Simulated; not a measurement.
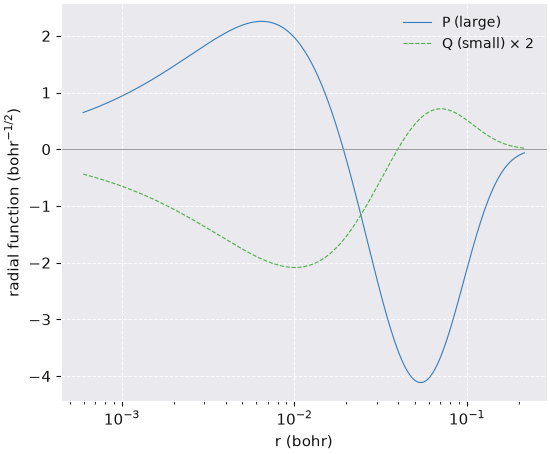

Po⁸⁰⁺ (Z = 84, 4 electrons) in the configuration [He] 2s2. The calculation used the in-house radial solver at this level: Dirac Kohn-Sham, PBE, spin-unpolarised, spherical densities, finite nucleus.

The plot shows the large and small radial components of one occupied spinor.

Which spinor (n, l, j) is it?

Answer. It is 2s1/2. The spinor has κ = −1: the large component has l = 0 and 1 radial node (r = 0.0192 bohr), the small one has l = 1. The small component carries 2.6 % of the norm; ⟨r⟩ = 0.0622 bohr and the eigenvalue is −25.91 keV. The nodes of P give n − l − 1 and its extent picks the shell; Q has as many nodes as P for κ < 0 and one more for κ > 0.

The run behind this needed 0.01 s on one thread (processor not recorded).
